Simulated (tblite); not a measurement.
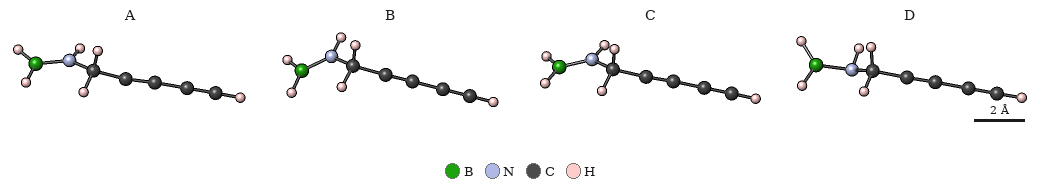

4 geometries from one relaxation of C$_{5}$H$_{6}$BN, in shuffled order. Style: ball-and-stick. Shown from a free direction.

Level of theory: GFN2-xTB geometry optimisation, gas phase in tblite. 

Q: Put them in the order of the run, from the start to the converged end.

A: D, A, C, B. They are steps 0, 13, 53, 108, at +98.5 kJ/mol, +13.1 kJ/mol, +1.55 kJ/mol relative to the last. After 108 geometry steps the energy has fallen by 98.5 kJ/mol. The atom that moves furthest after the best rigid fit is an H atom (1.18 Å). By element the largest moves are H 1.18 Å, N 0.69 Å, B 0.45 Å, C 0.37 Å. Some distances before and after: B–N 1.515 → 1.376 Å, H–N 1.062 → 1.011 Å, C–C 1.407 → 1.359 Å, C–H 1.121 → 1.095 Å. Among the angles between lasting bonds that change: B–N–C 110.2° → 127.1°, B–N–H 106.3° → 121.1°, C–N–H 107.4° → 111.7°.

Timing: the GFN2-xTB geometry optimisation behind this (13 atoms in its input) took 0.87 s on one thread of Arm Neoverse N1, with a peak memory of 0.18 GiB. The host was shared, so the time is rough.
